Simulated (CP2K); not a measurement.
# CH5AlOSe (SMILES [OH][AlH][CH2][SeH]) at PM3

Aim: the vertical singlet–triplet gap of CH5AlOSe at PM3, from 2 runs. 

The results are computed with CP2K 2026.2.

6 further runs of the same task are left out: 2 that didn't finish, 4 set aside as unsound or not needed.

## Step 1: The structure to begin with

The species is CH5AlOSe (9 atoms), meant as a singlet with charge 0. As SMILES, `[OH][AlH][CH2][SeH]`. The shape comes from GFN2-xTB, which is rough for such elements, and wasn't checked as a minimum. This is one conformer, not always the lowest.

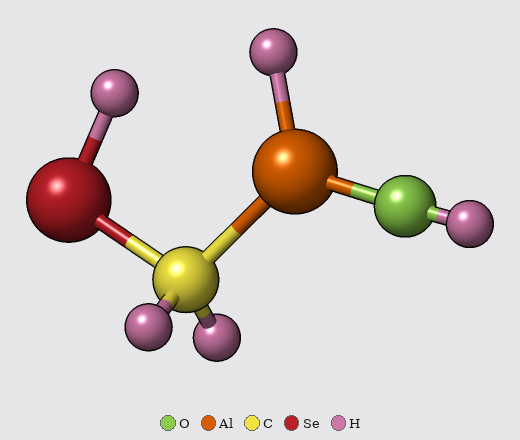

The structure, seen from a chosen angle (oxygen green, aluminium orange, carbon yellow, selenium red, hydrogen pink).

## Step 2: Energy and gradient at PM3

File calc.inp:

```
&GLOBAL
    PROJECT_NAME calc
    RUN_TYPE ENERGY_FORCE
    PRINT_LEVEL MEDIUM
&END GLOBAL

&FORCE_EVAL
    METHOD QS
    &DFT
        CHARGE 0
        MULTIPLICITY 1
        # Quickstep
        &QS
            METHOD PM3
            EPS_DEFAULT 1.0E-10
            &SE
                &COULOMB
                    CUTOFF [angstrom] 50
                    RC_RANGE [angstrom] 0
                &END COULOMB
                &EXCHANGE
                    CUTOFF [angstrom] 50
                    RC_RANGE [angstrom] 0
                &END EXCHANGE
            &END SE
        &END QS
        # cluster boundary conditions
        &POISSON
            PERIODIC NONE
            POISSON_SOLVER ANALYTIC
        &END POISSON
        &SCF
            SCF_GUESS ATOMIC
            EPS_SCF 1.0E-07
            MAX_SCF 40
            &OT ON
                MINIMIZER DIIS
                PRECONDITIONER FULL_ALL
            &END OT
            &OUTER_SCF
                EPS_SCF 1.0E-07
                MAX_SCF 8
            &END OUTER_SCF
        &END SCF
        &PRINT
            &MOMENTS
                PERIODIC F
                REFERENCE COM
                MAX_MOMENT 1
            &END MOMENTS
            &MO_CUBES
                NLUMO 1
                NHOMO -1
                WRITE_CUBE F
            &END MO_CUBES
            &HIRSHFELD OFF
            &END HIRSHFELD
        &END PRINT
    &END DFT
    # atoms, cell and kinds
    &SUBSYS
        # vacuum box
        &CELL
            ABC [angstrom] 13 13.4 15.1
            PERIODIC NONE
        &END CELL
        &COORD
            SCALED T
            O    0.43035885   0.60214888   0.38976722
            Al   0.44345577   0.56117500   0.49116656
            C    0.53170808   0.44269440   0.52199437
            Se   0.52205500   0.42159366   0.65091225
            H    0.42115962   0.62730485   0.33166126
            H    0.38638500   0.61468097   0.56590298
            H    0.50798731   0.37269515   0.49031954
            H    0.61361500   0.45216231   0.50660033
            H    0.45156500   0.50395037   0.66833874
        &END COORD
    &END SUBSYS
    &PRINT
        &FORCES ON
        &END FORCES
    &END PRINT
&END FORCE_EVAL
```

On the command line:

```sh
$ OMP_NUM_THREADS=1 cp2k.psmp -i calc.inp -o calc.out
```

Output:

```text
CP2K| version string:                                       CP2K version 2026.2
[...]
 GLOBAL| Method name                                                        CP2K
[...]
 GLOBAL| Run type                                                   ENERGY_FORCE
[...]
                             - Atoms:                                          9
[...]
                             - Spherical basis functions:                     21
[...]
 Number of electrons:                                                         24
[...]
     1 OT DIIS     0.15E+00    0.0     0.33856717       -23.3810917197 -2.34E+01
[...]
    11 OT DIIS     0.15E+00    0.0     0.00000004       -26.9549338514 -1.15E-12
  *** SCF run converged in    11 steps ***
  Core-core repulsion energy [eV]:                           1145.59616525740057
  Core Hamiltonian energy [eV]:                             -1171.59466126539178
  Two-electron integral energy [eV]:                        -1414.96511170332360
  Electronic energy [eV]:                                   -1879.07721711705358
  Total energy [eV]:                                         -733.48105185965289
  Atomic reference energy [eV]:                               732.66998161298818
  Heat of formation [kcal/mol]:                               -18.70372570013471
[...]
 SE_DIPOLE| Moment [Debye]          0.72389127      -1.63039009       3.20767962
 SE_DIPOLE| Derivative [a.u.]       0.00000000       0.00000000       0.00000000
 *** WARNING in qs_scf_post_se.F:140 :: Printing of MO cube files not ***
 *** implemented for Semi-Empirical method.                           ***
 ENERGY| Total FORCE_EVAL ( QS ) energy [hartree]            -26.954933851441339
 FORCES| Atomic forces [hartree/bohr]
 FORCES|   Atom     x               y               z               |f|
 FORCES|      1 -5.98697745E-03  2.06159255E-02 -6.05701061E-02   6.42619485E-02
 FORCES|      2  1.99543681E-02 -3.35540022E-02  3.51393865E-02   5.25245119E-02
 FORCES|      3 -5.67798992E-03  5.81532029E-03  7.48544441E-03   1.10494071E-02
 FORCES|      4  3.64903608E-03 -2.99438067E-03 -7.73440999E-03   9.06106384E-03
 FORCES|      5  3.83919003E-03 -1.02209997E-02  2.52686277E-02   2.75265646E-02
 FORCES|      6 -1.97654847E-03  1.32896424E-03  5.93697126E-03   6.39691469E-03
 FORCES|      7 -3.88990678E-03  8.38687272E-03 -1.15532959E-03   9.31696276E-03
 FORCES|      8 -6.84654807E-03  6.08957828E-03 -1.77295641E-03   9.33282157E-03
 FORCES|      9 -3.06462353E-03  4.53272154E-03 -2.59762782E-03   6.05682691E-03
 FORCES| Sum     2.01227923E-16 -1.87350135E-16  1.52655666E-16
 FORCES| Total atomic force                                       3.14478143E-16
[...]
```

Run time: 0.95 s. Hardware: 1 thread of Arm Neoverse N1, shared host; peak memory 0.14 GiB.

## Step 3: The triplet

File mol.inp:

```
&GLOBAL
  PROJECT mol
  RUN_TYPE ENERGY_FORCE
  PRINT_LEVEL MEDIUM
&END

&FORCE_EVAL
  METHOD Quickstep
  &DFT
    CHARGE 0
    MULTIPLICITY 3
    UNRESTRICTED_KOHN_SHAM T
    &QS
      METHOD PM3
      EPS_DEFAULT 1.0E-10
      &SE
        &COULOMB
          CUTOFF [angstrom] 50
          RC_RANGE [angstrom] 0
        &END
        &EXCHANGE
          CUTOFF [angstrom] 50
          RC_RANGE [angstrom] 0
        &END
      &END
    &END
    &POISSON
      PERIODIC NONE
      POISSON_SOLVER ANALYTIC
    &END
    &SCF
      SCF_GUESS ATOMIC
      EPS_SCF 1.0E-07
      MAX_SCF 40
      &OT ON
        MINIMIZER CG
        PRECONDITIONER FULL_SINGLE_INVERSE
      &END
      &OUTER_SCF
        EPS_SCF 1.0E-07
        MAX_SCF 10
      &END
    &END
    &PRINT
      &MOMENTS
        PERIODIC F
        REFERENCE COM
        MAX_MOMENT 1
      &END
      &MO_CUBES
        NLUMO 1
        NHOMO -1
        WRITE_CUBE F
      &END
      &HIRSHFELD OFF
      &END
    &END
  &END
  &SUBSYS
    &CELL
      ABC [angstrom] 13 13.4 15.1
      PERIODIC NONE
    &END
    &COORD
      SCALED T
      O    0.43035885   0.60214888   0.38976722
      Al   0.44345577   0.56117500   0.49116656
      C    0.53170808   0.44269440   0.52199437
      Se   0.52205500   0.42159366   0.65091225
      H    0.42115962   0.62730485   0.33166126
      H    0.38638500   0.61468097   0.56590298
      H    0.50798731   0.37269515   0.49031954
      H    0.61361500   0.45216231   0.50660033
      H    0.45156500   0.50395037   0.66833874
    &END
  &END
  &PRINT
    &FORCES ON
    &END
  &END
&END
```

On the command line:

```sh
$ OMP_NUM_THREADS=1 cp2k.psmp mol.inp > mol.out
```

Output:

```text
CP2K| version string:                                       CP2K version 2026.2
[...]
 GLOBAL| Method name                                                        CP2K
[...]
 GLOBAL| Run type                                                   ENERGY_FORCE
[...]
                             - Atoms:                                          9
[...]
                             - Spherical basis functions:                     21
[...]
 Number of electrons:                                                         13
[...]
     1 OT CG       0.80E-01    0.0     0.17140305       -23.4028364657 -2.34E+01
[...]
     5 OT CG       0.53E+00    0.0     0.00000009       -26.8755025076 -2.11E-12
  *** SCF run converged in     5 steps ***
  Core-core repulsion energy [eV]:                           1145.59616525740057
  Core Hamiltonian energy [eV]:                             -1159.85672469065184
  Two-electron integral energy [eV]:                        -1434.11811127739315
  Electronic energy [eV]:                                   -1876.91578032934854
  Total energy [eV]:                                         -731.31961507194774
  Atomic reference energy [eV]:                               732.66998161298818
  Heat of formation [kcal/mol]:                                31.14019467749008
[...]
 SE_DIPOLE| Moment [Debye]         -1.77942612       2.37029199      -0.03498581
 SE_DIPOLE| Derivative [a.u.]       0.00000000       0.00000000       0.00000000
 *** WARNING in qs_scf_post_se.F:140 :: Printing of MO cube files not ***
 *** implemented for Semi-Empirical method.                           ***
 ENERGY| Total FORCE_EVAL ( QS ) energy [hartree]            -26.875502507593655
 FORCES| Atomic forces [hartree/bohr]
 FORCES|   Atom     x               y               z               |f|
 FORCES|      1 -7.59049637E-03  2.48656738E-02 -7.01193250E-02   7.47839362E-02
 FORCES|      2  2.17006816E-03 -8.72290494E-03  2.72114361E-02   2.86576433E-02
 FORCES|      3  3.67907813E-02 -5.50039297E-02  3.41074236E-02   7.44466938E-02
 FORCES|      4 -2.22167815E-03  8.07961847E-03 -2.10326312E-02   2.26403989E-02
 FORCES|      5  5.89215344E-03 -1.27493247E-02  2.40157326E-02   2.78211819E-02
 FORCES|      6 -8.24844783E-03  5.70709209E-03  2.28548614E-02   2.49590160E-02
 FORCES|      7 -1.24006692E-02  1.33296688E-02 -8.71589417E-03   2.01847338E-02
 FORCES|      8 -7.91861440E-03  1.64204444E-02 -7.87365569E-03   1.98577416E-02
 FORCES|      9 -6.47309692E-03  8.07366178E-03 -4.47947653E-04   1.03578789E-02
 FORCES| Sum     1.87350135E-16  1.38777878E-16  2.91433544E-16
 FORCES| Total atomic force                                       3.73219618E-16
[...]
```

It took 2.8 s on 1 thread of Arm Neoverse N1, shared host; peak memory 0.14 GiB.

## Step 4: What came out

Level: PM3.

```
                                          quantity           value
                             singlet: total energy    -26.95493 Eh
                            singlet: dipole moment          3.67 D
singlet: heat of formation at this unrelaxed shape  -18.7 kcal/mol
                 singlet: largest force on an atom      3.304 eV/Å
                             triplet: total energy    -26.87550 Eh
                            triplet: dipole moment          2.96 D
triplet: heat of formation at this unrelaxed shape   31.1 kcal/mol
                 triplet: largest force on an atom      3.846 eV/Å
  vertical energy of the triplet above the singlet        2.161 eV
```

At this shape the triplet lies 2.16 eV (50 kcal/mol) above the singlet. The largest force (singlet) is 3.30 eV/Å: the shape isn't a stationary point for this species at this level.
